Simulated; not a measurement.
Rh: single-point calculation

Rh (2 atoms in the cell), set up with DFT, PBEsol, all-electron datasets made for the crystal.

The structure was built on a prototype by a generator; it need not be a known phase.

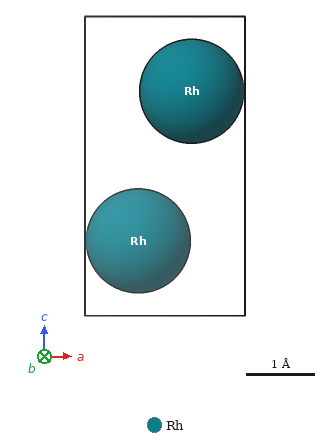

**Figure 1.** The input geometry (spheres-only view of the cell of the calculation, along the b axis). An atom can appear more than once, as a periodic image.

## Input file
```yaml
crystal:
  lattice:
    - [2.7157318845, 0.0, 0.0]
    - [-1.3578659422, 2.3518928018, 0.0]
    - [0.0, 0.0, 4.3994856529]
  atoms:
    - { symbol: Rh, position: [0.3333333333, 0.6666666667, 0.25] }
    - { symbol: Rh, position: [0.6666666667, 0.3333333333, 0.75] }
kpoints:
  mp_grid: { grid: [13, 13, 7] }
scf:
  occupations: { method: fermi_dirac, width: 0.05 }
  max_iter: 100
hamiltonian:
  xc: pbesol
  pseudopotentials: { kind: all_electron, datasets: crystal }
output:
  forces: true
  stress: true
  eigenvalues: true
  efg: { contact_densities: true }
ENCUT: 60
```

Hardware: 1 thread of Arm Neoverse V2, 112 GiB of memory available, shared host.

Launch command:
```bash
dft run input.yaml --threads 1 --pin off --max-ram 2048MiB --backend cpu --events-out ev --progress --plain --runs-dir out
```

## Log
```
Error: YAML parse error: error: line 22 column 1: unknown field `ENCUT`, expected one of crystal, accuracy, basis, kpoints, hamiltonian, magnetization, projection, total_charge, correlation, batch, efield, external_charges, scf, relax, neb, saddle, md, ramp, phonons, dielectric, real_time, elastic, magnetic_configurations, gw, evaluate, workflow, output, checkpoint, execution
  --> <input>:22:1
   |
20 |   eigenvalues: true
21 |   efg: { contact_densities: true }
22 | ENCUT: 60
   | ^ unknown field `ENCUT`, expected one of crystal, accuracy, basis, kpoints, hamiltonian, magnetization, projection, total_charge, correlation, batch, efield, external_charges, scf, relax, neb, saddle, md, ramp, phonons, dielectric, real_time, elastic, magnetic_configurations, gw, evaluate, workflow, output, checkpoint, execution
```

## Outcome

```tsv
quantity	value
outcome	refused by the program
space group (tolerance 0.01 Å)	P6₃/mmc (194)
```

## What went wrong

The input was spoiled on purpose: a keyword of another program (`ENCUT`). The program refused the input: “YAML parse error: error: line 22 column 1: unknown field `ENCUT`, expected one of crystal, accuracy, basis, kpoints, hamiltonian, magnetization, projection, total_charge, correlation, batch, efield, external_charges, scf, relax, neb, saddle, md, ramp, phonons, dielectric, real_time, elastic, magnetic_configurations, …”

The run behind this (2 atoms in its input) lasted 0.02 s of wall time on one thread of Arm Neoverse V2. The machine was shared with other jobs. The program was a development build.
